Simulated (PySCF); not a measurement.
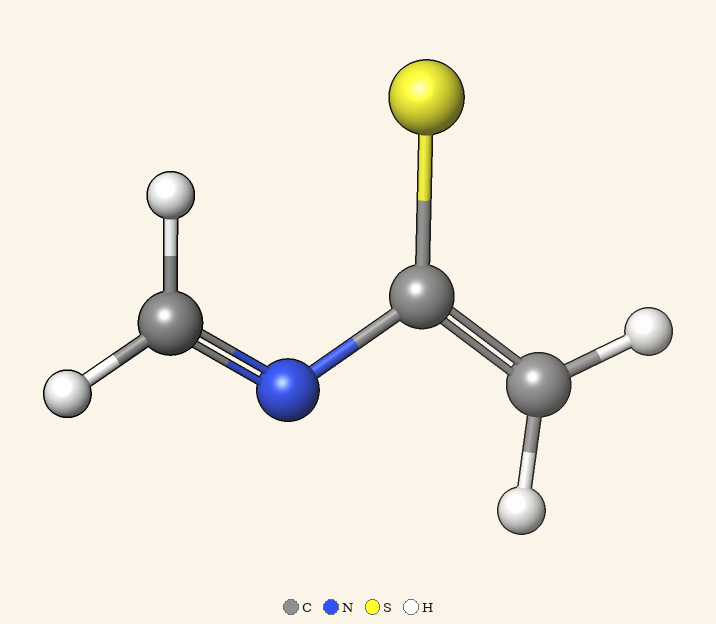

A ball-and-stick model of a molecule.

State: charge −1, singlet. The geometry was computed by an optimisation with PBE0-D3(BJ)/def2-SVP. No frequency run is at hand to confirm it as a minimum.

Describe the molecule.

It has 9 atoms: 3 carbon, 4 hydrogen, 1 nitrogen and 1 sulfur (C3H4NS(-)). Its SMILES string is `C=NC(=C)[S-]`. It has no ring. Among its groups: alkene, imine. The point group is Cs. All atoms lie on one plane. Coordination: 3 C trigonal planar; 1 N bent.

The parts below concern this one geometry. Atoms keep their numbers from picture to picture.

### Charges

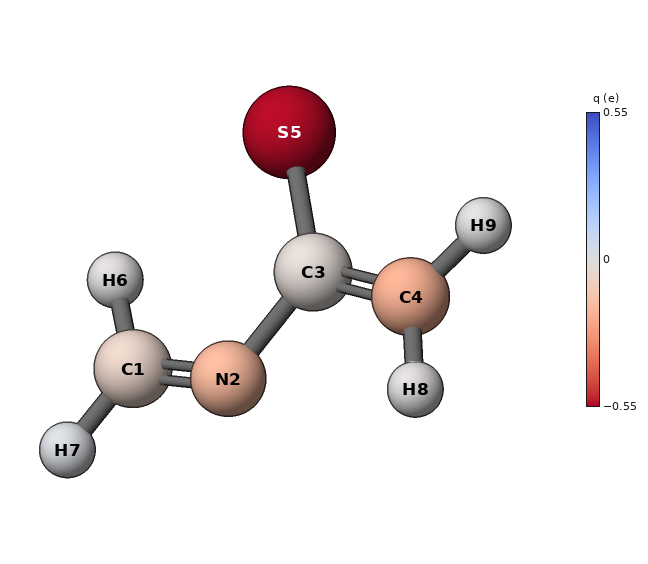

Atoms are coloured by their Hirshfeld charges. No frequency run is at hand to confirm it as a minimum. Method: PBE0/pcSseg-1, gas phase (PySCF 2.14.0).

Give the Hirshfeld charges atom by atom.

```
atom  value (e)
  C1      −0.06
  N2      −0.18
  C3      −0.02
  C4      −0.20
  S5      −0.54
  H6      −0.01
  H7       0.01
  H8      −0.01
  H9       0.00
```

### Electronic properties

No frequency run is at hand to confirm it as a minimum. Level of theory: PBE0/def2-SVPD, gas phase (PySCF 2.14.0).

What is the mean static polarisability?

Answer. 88.2 bohr³.

Give the HOMO energy (Kohn–Sham orbital) at this level.

Answer. −0.51 eV.

### NMR shielding

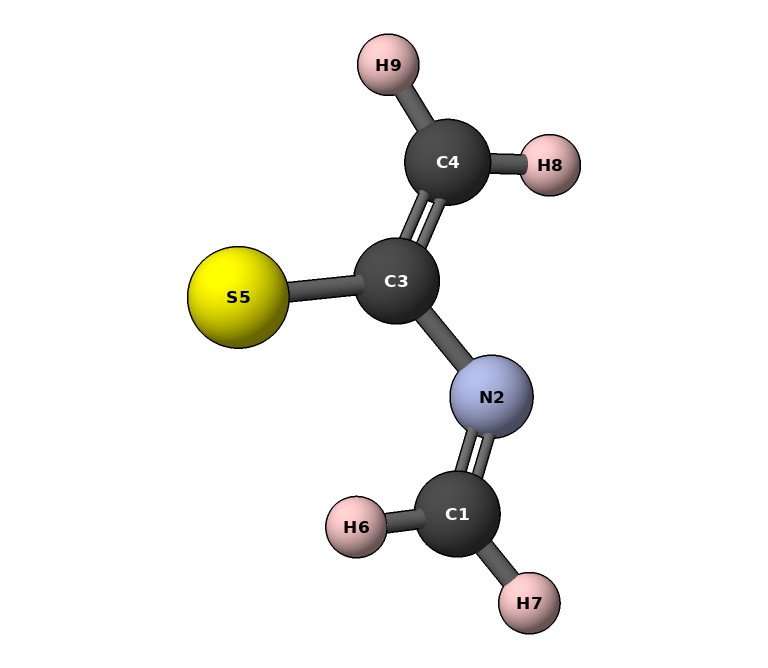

The questions are on isotropic NMR shieldings of the C atoms. No frequency run is at hand to confirm it as a minimum. Properties computed with GIAO mPW1PW91/pcSseg-2 NMR shielding, non-relativistic, gas phase (PySCF 2.14.0).

Give the isotropic NMR shieldings of the C atoms atom by atom.

```tsv
atom	σ (ppm)
C1	26.3
C3	−9.3
C4	70.6
```

Wall time of the runs with 9 atoms in the input: PBE0/pcSseg-1 NMR shielding, 14 s; PBE0-D3(BJ)/def2-SVP geometry optimisation, 22 s; mPW1PW91/pcSseg-2 NMR shielding, 35 s; TDDFT PBE0/def2-SVPD, 53 s. They ran on one thread (processor not recorded). This isn't a like-for-like benchmark.
